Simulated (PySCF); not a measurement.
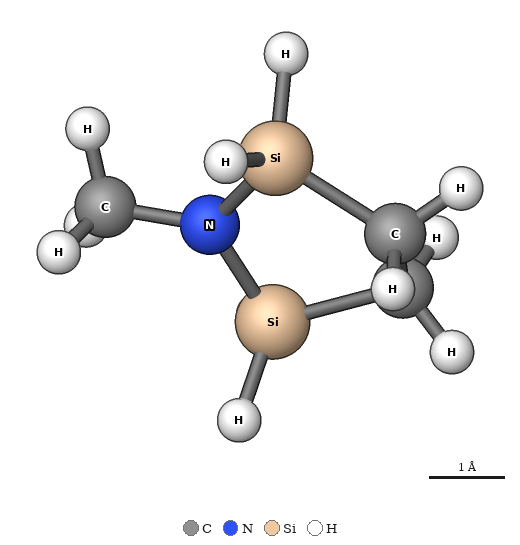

Figure 1. The structure (ball-and-stick view, seen at a tilt). Bond lengths as drawn: C–C 1.53 Å, C–H 1.09 Å, C–N 1.44 Å, C–Si 1.90 Å, H–Si 1.47 Å and N–Si 1.73 to 1.74 Å.

## Run report: C3H11NSi2, excited-state calculation

The run: excited-state calculation of C3H11NSi2, SMILES CN1[SiH2]CC[SiH2]1. Method and program: TDDFT PW91/SBKJC-VDZ, vertical, gas phase, core orbitals frozen in the response (PySCF 2.14.0).

The run did not end well. The geometry comes from this level: GFN2-xTB.

### Input
```
{"job": {"kind": "uv", "xc": "PW91", "basis": "SBKJC-VDZ", "nstates": 6, "ntriplets": 2, "tda": false, "scf": {"max_cycle": 3}}, "charge": 0, "multiplicity": 1}
C     -2.326152    -0.146703    -0.044481
N     -0.887278    -0.062797    -0.054779
Si     0.105172    -1.453715     0.245366
C      1.775393    -0.646115    -0.157709
C      1.688976     0.852414     0.151799
Si    -0.074288     1.463341    -0.200384
H     -2.650868    -1.113966    -0.428149
H     -2.754285     0.638465    -0.667044
H     -2.724765    -0.032714     0.968557
H      0.003580    -1.925761     1.635658
H     -0.278845    -2.534561    -0.670269
H      2.604266    -1.106457     0.379790
H      1.986393    -0.781067    -1.219295
H      2.442781     1.408164    -0.405483
H      1.911353     1.012808     1.207642
H     -0.548273     2.431088     0.798410
H     -0.280157     2.009606    -1.549540
```

The first line tells a small driver script what to run in PySCF; the rest is the geometry in Å.

Launch command:
```bash
OMP_NUM_THREADS=1 python <driver script> task.json out
```

### What the program printed
```
final grid: 127560 points
cycle   1  E = -40.6125937394  dE = -2.398e+00  |g| = 1.394e+00  |ddm| = 5.172e+00
cycle   2  E = -39.5972847819  dE =  1.015e+00  |g| = 2.321e+00  |ddm| = 4.512e+00
cycle   3  E = -41.1403066543  dE = -1.543e+00  |g| = 1.153e-01  |ddm| = 3.032e+00
SCF not converged, last energy = -41.1403066543
```

### Outcome

- outcome: not converged
- total energy: −41.140307 hartree
- HOMO: −5.07 eV
- LUMO: −0.44 eV
- dipole moment: 0.63 D
- hardware: 1 CPU thread, shared host
- wall time: 2.3 s
- peak memory: 0.47 GiB

### Diagnosis

Some settings of this run were drawn to be unusual or wrong. The run did not converge. At least one of its steps failed, so the values that rest on that step are not results.

Hardware used: one thread of Arm Neoverse V2. The machine was shared with other jobs.
